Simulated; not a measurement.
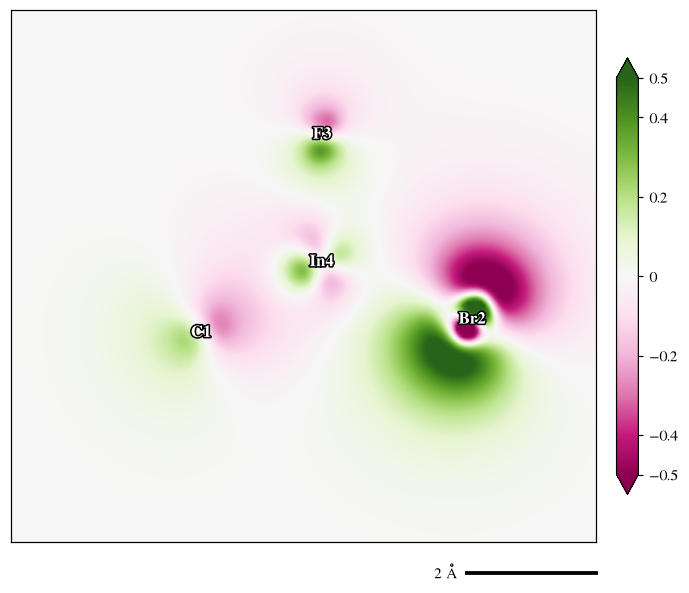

Figure 1: CH3BrFIn (SMILES [CH3][In]([F])[Br]). The HOMO on the plane of atoms C1, In4 and Br2 (values in Å⁻³ᐟ²; the overall sign is arbitrary).

Geometry: B3LYP-D3(BJ)/def2-SVP; core potentials replace the inner electrons of In.

Method: isolated molecule in a Gaussian basis; Kohn-Sham density functional theory, functional PBE0.

```xyz
7

C    -0.6838   -0.0316   -0.2038
Br    3.1570    0.7098   -1.7263
F     1.9210    1.6588    1.6047
In    1.3152    0.7597   -0.0393
H    -1.0294    0.0815   -1.2393
H    -0.6501   -1.0963    0.0660
H    -1.3352    0.5148    0.4905
```

**What is the character of this orbital?**

It lies mainly on Br2 (about 85 %) and In4 (about 5 %); largely a lone pair of Br2. Its energy is −8.30 eV.

Timing: the run behind this (7 atoms in its input) took 9.9 s on 2 threads of Intel Xeon at 2.7 GHz. The host was shared, and the program was a development build.
